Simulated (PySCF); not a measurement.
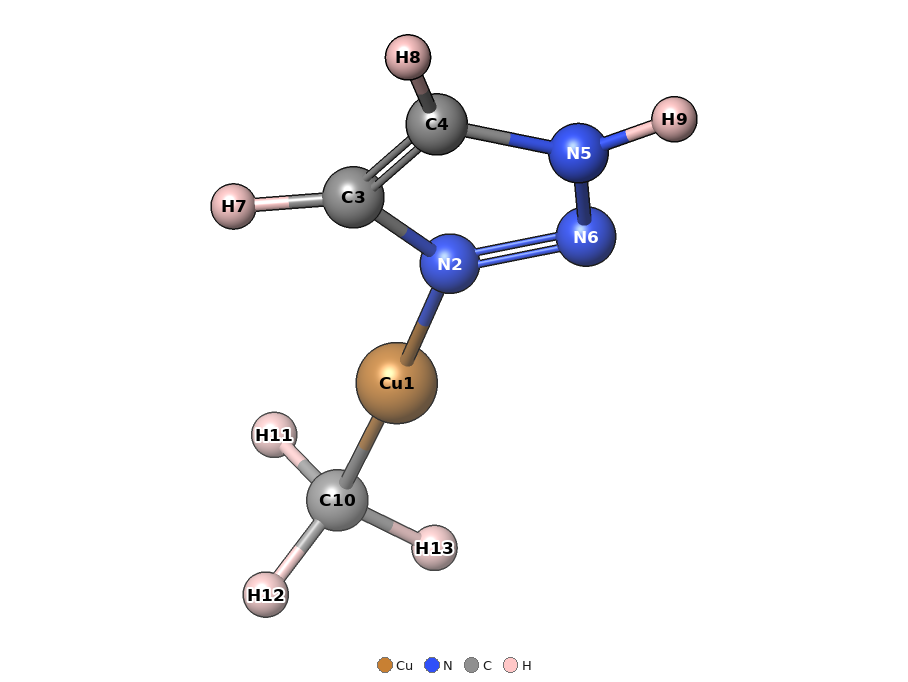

Distant atoms are faded towards the background colour. The species is neutral and a spin singlet. The computed structure is the end point of a PBE0-D3(BJ)/def2-SVP optimisation. No frequency run is at hand to confirm it as a minimum. Other spin states may lie lower.

What is the conformation of the ring N2–C3–C4–N5–N6?

It is planar. The Cremer–Pople amplitude Q is 0.00 Å.

Give the torsion angles round the ring, beginning with the bond from its second to its third atom.

0°, 0°, 0°, 0°, 0°.

Timing: the PBE0-D3(BJ)/def2-SVP geometry optimisation behind this took 2.3 min of wall time on one thread of Intel Xeon Platinum 8488C. Shared host.
